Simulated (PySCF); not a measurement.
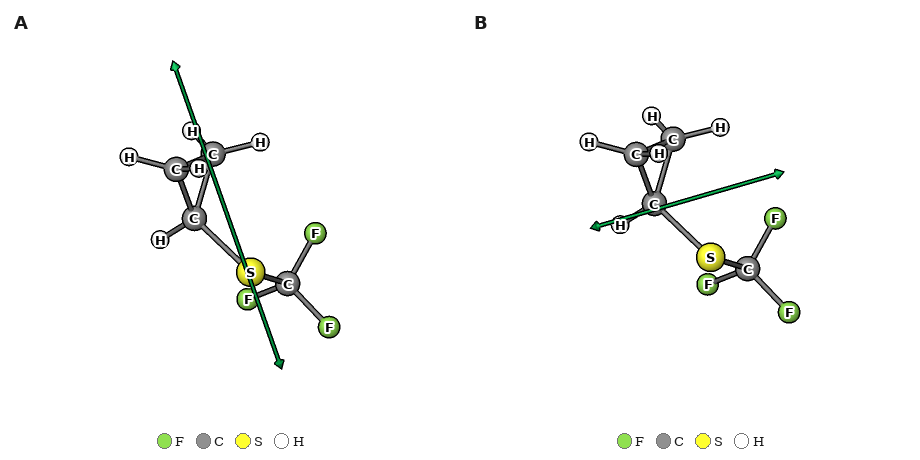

The double arrows show the directions of two transition dipoles from the ground state (lengths mean nothing). The geometry was computed by an optimisation with GFN2-xTB. No frequency run is at hand to confirm it as a minimum. Level of theory: TDDFT CAM-B3LYP/def2-SVPD, vertical, gas phase, core orbitals frozen in the response (PySCF 2.14.0).

> One belongs to singlet state 4 and one to singlet state 5. Which is which?

A: state 5, 7.96 eV (156 nm), oscillator strength 0.069, mainly HOMO−1 → LUMO (weight 0.75).
B: state 4, 7.74 eV (160 nm), oscillator strength 0.035, mainly HOMO → LUMO+3 (weight 0.54).

The TDDFT CAM-B3LYP/def2-SVPD run behind this (13 atoms in its input) took 47 s (wall time) on one thread (processor not recorded).
